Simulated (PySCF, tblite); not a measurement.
**C6H8BFO: geometry, infrared bands and NMR shifts**

What infrared bands and NMR shifts should C6H8BFO (`CC#C/C=C(\BF)OC`) show?

Programs: tblite 0.8.0 and PySCF 2.14.0, with density-fitted response routines of our own. Each step states its level of theory. These are calculated values for one molecule in the gas phase, unless marked as measured. Atoms are numbered from 0 throughout.

### Step 1. The starting structure

17 atoms, charge 0, multiplicity 1; geometry from: force field or distance geometry start.

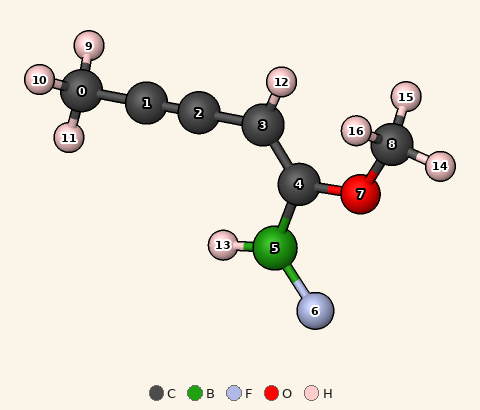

As it starts; carbon dark grey, boron green, fluorine light blue, oxygen red, hydrogen pink, atoms numbered.

### Step 2. Geometry optimisation with GFN2-xTB

The job: settings as JSON, then the geometry in Å.

```
{"job": {"kind": "relax", "xc": "GFN2-xTB", "basis": "xTB"}, "charge": 0, "multiplicity": 1}
C      3.477200    -0.558300     1.445400
C      2.119700    -0.173000     1.000000
C      1.026000     0.128700     0.652100
C     -0.310400     0.511900     0.208700
C     -1.017300    -0.194100    -0.689600
B     -0.456500    -1.492700    -1.388800
F     -1.254100    -2.193500    -2.362400
O     -2.299700     0.203500    -1.089900
C     -3.000500     1.334800    -0.599400
H      3.458800    -0.745800     2.543900
H      4.174100     0.265200     1.215200
H      3.781400    -1.478800     0.915100
H     -0.731700     1.393300     0.681000
H      0.627300    -1.909100    -1.127200
H     -4.001100     1.403300    -1.090800
H     -3.161100     1.248600     0.508000
H     -2.439200     2.268100    -0.831300
```

Started as:

```console
$ OMP_NUM_THREADS=1 python probes_run.py task.json out
```

One launch serves the whole session: the jobs run in the order shown.

Log:

```text
step      E/eV     max force
  0    -731.91881    3.680
  1    -731.97160    6.853
  2    -732.27405    1.249
  3    -732.31955    0.902
  4    -732.35164    0.659
  5    -732.37684    0.201
  6    -732.38191    0.188
  7    -732.39495    0.251
  8    -732.40128    0.222
  9    -732.40653    0.158
 10    -732.40874    0.161
 11    -732.41093    0.137
 12    -732.41316    0.124
 13    -732.41520    0.088
 14    -732.41655    0.070
 15    -732.41761    0.099
 16    -732.41873    0.111
 17    -732.41984    0.097
 18    -732.42075    0.074
 19    -732.42146    0.065
 20    -732.42203    0.064
 21    -732.42247    0.052
 22    -732.42279    0.037
 23    -732.42304    0.041
 24    -732.42332    0.048
 25    -732.42360    0.046
 26    -732.42383    0.037
 27    -732.42400    0.032
 28    -732.42413    0.032
 29    -732.42426    0.033
 30    -732.42439    0.033
 31    -732.42450    0.030
 32    -732.42463    0.029
 33    -732.42479    0.034
 34    -732.42494    0.030
 35    -732.42504    0.022
 36    -732.42509    0.019
 37    -732.42514    0.021
 38    -732.42521    0.022
 39    -732.42530    0.027
 40    -732.42541    0.030
 41    -732.42551    0.027
 42    -732.42561    0.023
 43    -732.42573    0.025
 44    -732.42587    0.033
 45    -732.42600    0.038
 46    -732.42609    0.034
 47    -732.42616    0.028
 48    -732.42625    0.026
 49    -732.42635    0.026
 50    -732.42643    0.019
 51    -732.42647    0.016
 52    -732.42650    0.015
 53    -732.42653    0.015
 54    -732.42658    0.019
 55    -732.42662    0.017
 56    -732.42665    0.018
 57    -732.42668    0.017
 58    -732.42671    0.024
 59    -732.42676    0.027
 60    -732.42681    0.020
 61    -732.42684    0.010
 62    -732.42685    0.009
```

Step by step: (not every step is listed)

```tsv
step	energy from step 0 (eV)	largest force (eV/Å)
0	0.0000	3.6803
1	-0.0528	6.8525
2	-0.3552	1.2493
3	-0.4007	0.9019
4	-0.4328	0.6587
5	-0.4580	0.2011
6	-0.4631	0.1883
7	-0.4761	0.2513
8	-0.4825	0.2218
12	-0.4943	0.1244
16	-0.4999	0.1113
20	-0.5032	0.0644
24	-0.5045	0.0476
28	-0.5053	0.0324
32	-0.5058	0.0294
36	-0.5063	0.0193
40	-0.5066	0.0297
44	-0.5071	0.0327
48	-0.5074	0.0256
52	-0.5077	0.0150
56	-0.5078	0.0181
57	-0.5079	0.0168
58	-0.5079	0.0244
59	-0.5079	0.0270
60	-0.5080	0.0198
61	-0.5080	0.0098
62	-0.5080	0.0086
```

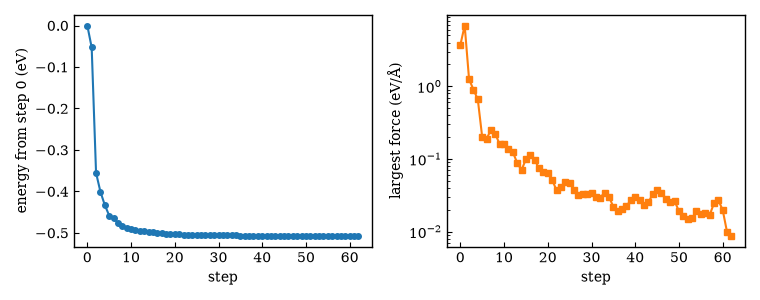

Energy and force, step by step.

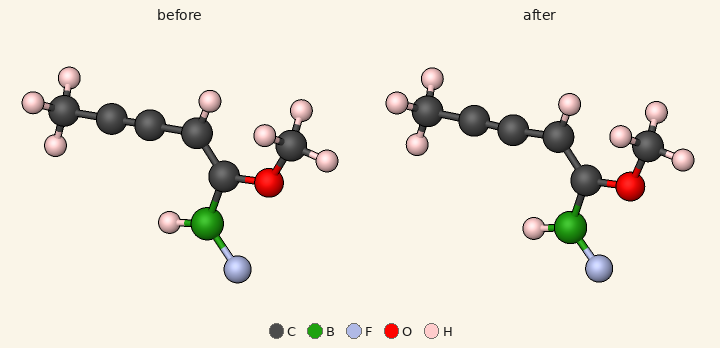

Before and after, at one scale.

Distances of close pairs at the start and the end, largest changes first:

```tsv
bond	before (Å)	after (Å)	change (Å)
B5–F6	1.441	1.316	-0.124
C2–C3	1.459	1.402	-0.057
C0–C1	1.480	1.444	-0.035
C4–O7	1.401	1.369	-0.033
C8–H14	1.117	1.089	-0.028
C8–H15	1.122	1.096	-0.026
C0–H9	1.115	1.090	-0.024
C4–B5	1.578	1.557	-0.021
```

The next job starts from the end point, and lists it.

### Step 3. Infrared spectrum with GFN2-xTB

The job: settings as JSON, then the geometry in Å.

```
{"job": {"kind": "ir", "xc": "GFN2-xTB", "basis": "xTB"}, "charge": 0, "multiplicity": 1}
C      3.400718    -0.495794     1.456318
C      2.073282    -0.160679     0.996406
C      0.966810     0.085028     0.586843
C     -0.321079     0.463702     0.181880
C     -1.052002    -0.217193    -0.736572
B     -0.521046    -1.503434    -1.435379
F     -1.277474    -2.121535    -2.317916
O     -2.308382     0.164582    -1.122072
C     -2.882689     1.313264    -0.551372
H      3.390186    -0.665249     2.533274
H      4.088029     0.321895     1.238081
H      3.754676    -1.398559     0.958898
H     -0.696229     1.358182     0.664369
H      0.534762    -1.963017    -1.217313
H     -3.866367     1.410109    -1.008185
H     -2.997249     1.210283     0.533569
H     -2.292944     2.210443    -0.770740
```

Log:

```text
mode    cm-1     km/mol
  1      18.4      0.06
  2      73.1      0.71
  3      77.6      1.18
  4      97.1      0.06
  5     141.7      5.12
  6     154.1      2.06
  7     234.7      1.33
  8     240.7      1.14
  9     278.5      2.07
 10     286.1      1.27
 11     338.2      1.07
 12     382.0      0.13
 13     431.7      8.90
 14     505.3      6.97
 15     551.3     12.44
 16     729.1     75.29
 17     759.7     14.70
 18     804.3     48.54
 19     882.2     64.74
 20    1017.8     11.31
 21    1023.2     25.99
 22    1036.8      2.01
 23    1049.7     64.48
 24    1117.9      2.43
 25    1152.5     17.06
 26    1169.0    180.19
 27    1241.7     43.43
 28    1272.4    397.31
 29    1326.1    307.09
 30    1388.1      2.99
 31    1398.8      1.07
 32    1451.6      5.99
 33    1451.7      6.77
 34    1472.7      5.16
 35    1484.5      5.46
 36    1573.2    105.63
 37    2355.0     80.55
 38    2635.1     82.87
 39    2918.8     44.53
 40    2934.1     26.23
 41    2995.2     21.32
 42    3000.0     25.86
 43    3007.2     32.51
 44    3027.2     17.26
 45    3039.3     31.10
```

The strongest bands and the atoms that carry them (share of the mass-weighted mode):

```tsv
cm⁻¹	km/mol	atoms
729	75.3	H13 46 %, B5 35 %, C4 14 %
882	64.7	C3 27 %, C0 26 %
1169	180.2	C4 28 %, O7 25 %, H12 15 %
1272	397.3	B5 30 %, C3 12 %, F6 11 %
1326	307.1	C4 27 %, B5 23 %, H12 20 %, C3 12 %
1573	105.6	C3 49 %, C4 45 %
2355	80.5	C1 50 %, C2 49 %
2635	82.9	H13 92 %
```

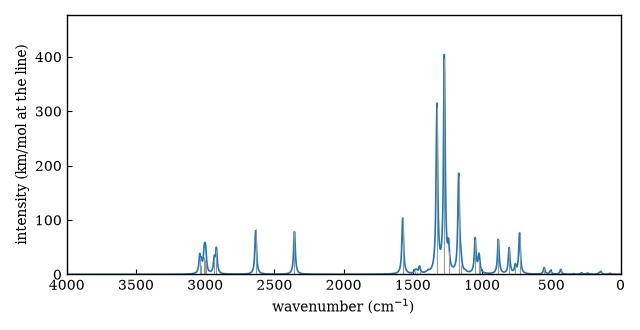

The infrared spectrum from these modes, unscaled. Lines are broadened to a width of 14 cm⁻¹ (Lorentzian).

### Step 4. Nuclear shieldings: PBE0/pcSseg-1

Settings changed since step 3:

```diff
@@ -1,2 +1,2 @@
-{"job": {"kind": "ir", "xc": "GFN2-xTB", "basis": "xTB"}, "charge": 0, "multiplicity": 1}
+{"job": {"kind": "nmr", "xc": "PBE0", "basis": "pcSseg-1"}, "charge": 0, "multiplicity": 1}
 C      3.400718    -0.495794     1.456318
```

Method: GIAO PBE0/pcSseg-1 NMR shielding, non-relativistic, gas phase.

Log:

```text
coarse grid: 14736 points
cycle   1  E = -432.6402731759  dE =  1.241e+00  |g| = 6.543e-01  |ddm| = 4.125e+00
cycle   2  E = -432.5713283159  dE =  6.894e-02  |g| = 9.436e-01  |ddm| = 1.372e+00
cycle   3  E = -432.7178459548  dE = -1.465e-01  |g| = 1.379e-01  |ddm| = 8.228e-01
cycle   4  E = -432.7211689200  dE = -3.323e-03  |g| = 6.284e-02  |ddm| = 1.839e-01
cycle   5  E = -432.7220421764  dE = -8.733e-04  |g| = 2.522e-02  |ddm| = 7.201e-02
cycle   6  E = -432.7221868746  dE = -1.447e-04  |g| = 5.247e-03  |ddm| = 2.382e-02
cycle   7  E = -432.7221910707  dE = -4.196e-06  |g| = 3.582e-03  |ddm| = 8.352e-03
cycle   8  E = -432.7221943796  dE = -3.309e-06  |g| = 3.159e-04  |ddm| = 3.145e-03
final grid: 144248 points
cycle   9  E = -432.7909585627  dE = -5.419e-05  |g| = 1.161e-02  |ddm| = 8.934e-02
cycle  10  E = -432.7909260035  dE =  3.256e-05  |g| = 1.773e-02  |ddm| = 2.141e-02
cycle  11  E = -432.7909836003  dE = -5.760e-05  |g| = 2.736e-03  |ddm| = 1.397e-02
cycle  12  E = -432.7909853615  dE = -1.761e-06  |g| = 4.640e-04  |ddm| = 2.825e-03
cycle  13  E = -432.7909854061  dE = -4.464e-08  |g| = 1.959e-04  |ddm| = 5.697e-04
cycle  14  E = -432.7909854141  dE = -7.962e-09  |g| = 8.356e-05  |ddm| = 1.998e-04
cycle  15  E = -432.7909854157  dE = -1.559e-09  |g| = 2.640e-05  |ddm| = 9.087e-05
cycle  16  E = -432.7909854159  dE = -1.889e-10  |g| = 5.265e-06  |ddm| = 2.841e-05
converged SCF energy = -432.7909854159

GIAO shielding tensors (ppm)
atom      isotropic    diamagn.    paramagn.     s11        s22        s33       span
  0 C      180.685     254.311     -73.627    173.209    174.426    194.418     21.209
  1 C       83.342     269.721    -186.379     13.994     26.873    209.159    195.165
  2 C      104.483     251.176    -146.693     12.402     23.418    277.630    265.227
  3 C       71.237     263.788    -192.551    -27.565     76.616    164.659    192.224
  4 C        9.020     258.706    -249.687    -97.190     11.878    112.371    209.561
  5 B       57.088     192.448    -135.361     21.181     60.165     89.917     68.736
  6 F      200.891     463.872    -262.981     -3.495     94.585    511.583    515.078
  7 O      210.083     395.578    -185.495     75.499    227.634    327.115    251.616
  8 C      131.270     245.568    -114.297    101.497    116.017    176.298     74.801
  9 H       29.457      28.254       1.203     24.429     27.718     36.223     11.794
 10 H       29.456      28.261       1.195     24.428     27.718     36.223     11.795
 11 H       29.510      29.947      -0.437     24.515     27.963     36.051     11.536
 12 H       25.868      34.718      -8.850     22.206     24.474     30.925      8.720
 13 H       26.152      30.857      -4.705     23.190     26.506     28.760      5.570
 14 H       27.522      26.991       0.531     23.459     26.210     32.898      9.439
 15 H       28.371      29.724      -1.353     25.365     26.095     33.654      8.289
 16 H       28.372      29.722      -1.350     25.367     26.092     33.657      8.291
```

Run time: 35 s. Hardware: 1 thread of Arm Neoverse V2, shared host; peak memory 0.89 GiB.

Shifts follow as δ = σ(reference) − σ, with reference shieldings (ppm) from runs at the same level and on the same kind of geometry: ¹H TMS 31.72, ¹³C TMS 186.9, ¹⁹F CFCl3 170.9, ¹⁷O H2O 336.1, ¹¹B BF3·OEt2 100.1. The references are single molecules in the gas phase, so shifts against H2O, NH3, PH3, H3PO4 or CFCl3 are not on the usual liquid scales and can be off by tens of ppm. Atoms listed in one row are averaged.

```tsv
atoms	environment	σ (ppm)	δ (ppm)	δ scaled to CDCl3
C4	alkene carbon bearing oxygen	9.0	177.9	171.7
C3	β carbon of an enol-ether or enamine type C=C	71.2	115.7	111.0
C1	alkyne carbon	83.3	103.6	99.2
C2	alkyne carbon	104.5	82.4	78.5
C8	methyl carbon bonded to O	131.3	55.7	52.4
C0	propargylic methyl carbon	180.7	6.2	4.2
H12	hydrogen on a β carbon of an enol-ether or enamine type C=C	25.87	5.85	5.62
H13	hydrogen on a boron bonded to C, F	26.15	5.56	–
H14, H15, H16	hydrogen on a methyl carbon bonded to O	28.09	3.63	3.53
H9, H10, H11	hydrogen on a propargylic methyl carbon	29.47	2.24	2.22
B5	boron bonded to C, F, H	57.1	43.0	–
F6	fluorine bonded to B	200.9	-29.9	–
O7	ether oxygen	210.1	126.0	–
```

The scaled column applies a straight-line fit of computed shieldings to shifts measured in CDCl3, and one for carbons that bear F (root-mean-square error 0.16 ppm for H, 1.9 ppm for C).

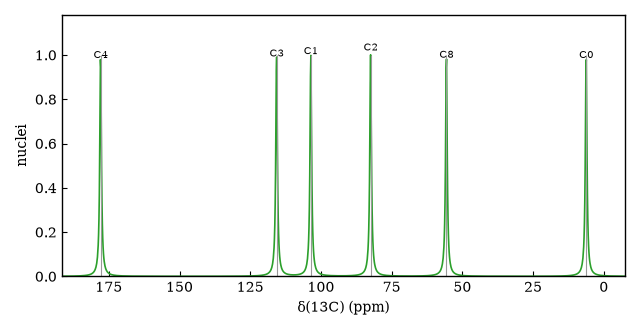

¹³C lines at the computed shifts, without couplings. Lines are broadened to a width of 0.69 ppm (Lorentzian).

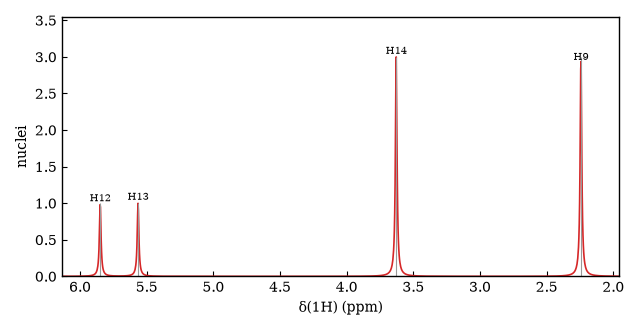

¹H lines at the computed shifts, without couplings. Lines are broadened to a width of 0.01 ppm (Lorentzian).

The run also stored atomic charges by several schemes (e):

```tsv
atoms	Mulliken	IAO	Hirshfeld	ESP fit
C0	-0.19	-0.43	-0.10	-0.58
C1	-0.29	-0.04	-0.04	0.30
C2	0.10	-0.07	-0.07	-0.50
C3	-0.29	-0.20	-0.06	-0.02
C4	0.06	0.04	0.00	0.05
B5	0.54	0.40	0.21	0.54
F6	-0.27	-0.29	-0.13	-0.28
O7	-0.48	-0.31	-0.11	-0.28
C8	-0.04	-0.21	-0.03	-0.10
```

Mulliken charges:

C0 -0.19; C1 -0.29; C2 0.10; C3 -0.29; C4 0.06; B5 0.54; F6 -0.27; O7 -0.48; C8 -0.04; H9 0.15; H10 0.15; H11 0.15; H12 0.13; H13 -0.08; H14 0.14; H15 0.11; H16 0.11

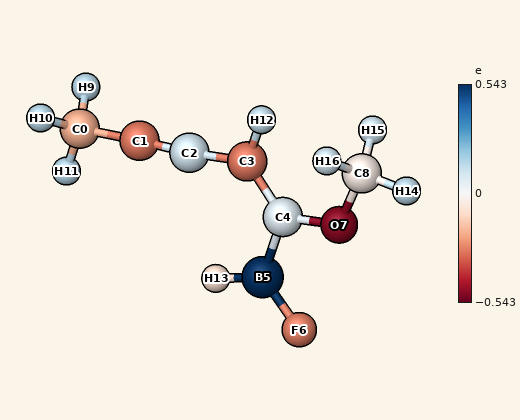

Mulliken charges, as colours on the atoms.

Mayer bond orders: C0–C1 1.24, C1–C2 2.33, C2–C3 1.16, C3–C4 1.65, C4–B5 0.98, B5–F6 1.18, C4–O7 0.96, O7–C8 0.91.

### Step 5. What came out

| quantity | value |
| --- | --- |
| strongest single infrared mode (GFN2-xTB) | 1272 cm⁻¹, 397 km/mol |
| zero-point energy (GFN2-xTB) | 77.9 kcal/mol |
| ¹³C shifts against TMS (PBE0/pcSseg-1) | 177.9, 115.7, 103.6, 82.4, 55.7, 6.2 ppm |
| ¹H shifts against TMS (PBE0/pcSseg-1, means over atoms taken as alike) | 5.85, 5.56, 3.63, 2.24 ppm |
| ¹¹B shifts against BF3·OEt2 (PBE0/pcSseg-1) | 43.0 ppm |
| ¹⁹F shifts against CFCl3 (PBE0/pcSseg-1) | -29.9 ppm |
| ¹⁷O shifts against H2O (PBE0/pcSseg-1) | 126.0 ppm |

In words: Relaxing lowered the energy by 0.508 eV in 62 steps; the close pair that moved most is B5–F6, from 1.441 to 1.316 Å. All 45 modes are real, so the xTB geometry is a minimum. The strongest single mode, at 1272 cm⁻¹, has its largest shares on B5, C3 and F6 (the list is cut at 3 atoms). Unscaled tight-binding wavenumbers are off by several per cent, some by more. Its intensities can rank the bands wrongly. C4 (alkene carbon bearing oxygen) lies farthest downfield among carbon, at 177.9 ppm; an sp2 carbon further deshielded by the attached heteroatom. The most deshielded hydrogen is H12 (hydrogen on a β carbon of an enol-ether or enamine type C=C), at 5.85 ppm: attached to an sp2 carbon and in the plane of the double bond. At PBE0/pcSseg-1: The largest span, 515 ppm, is at F6, where the paramagnetic term is -263 ppm.
